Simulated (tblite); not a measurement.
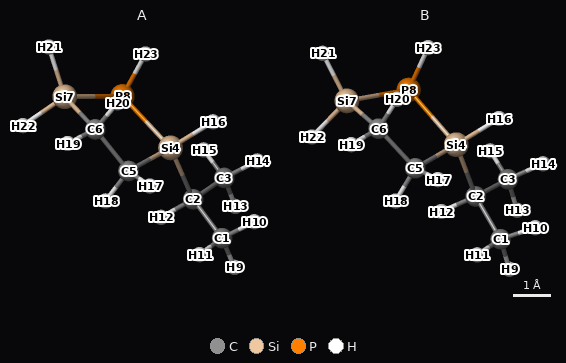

Two geometries of C5H15PSi2, drawn at one scale. One is the start of a relaxation, the other its converged end. A ball-and-stick model, seen from a free direction.

Theory: GFN2-xTB geometry optimisation, gas phase (tblite 0.8.0). 

### Which geometry has the lower energy?

Structure A is the relaxed one. The atom that moves furthest after the best rigid fit is H22 (0.37 Å). Largest moves by element: H 0.37 Å, P 0.23 Å, C 0.13 Å, Si 0.12 Å. Among the contacts that change: C6–Si7 1.882 → 1.914 Å, P8–H23 1.407 → 1.381 Å, C3–H13 1.111 → 1.089 Å, Si7–H22 1.488 → 1.467 Å. Bond angles that change, for instance: C3–C2–Si4 113.4° → 109.9°, P8–Si4–H16 108.2° → 111.5°, C2–C3–H15 112.9° → 110.3°. The energy falls by 9.43 kJ/mol in 99 geometry steps. Cost: 1.8 s on 1 thread of Arm Neoverse N1 (shared host).
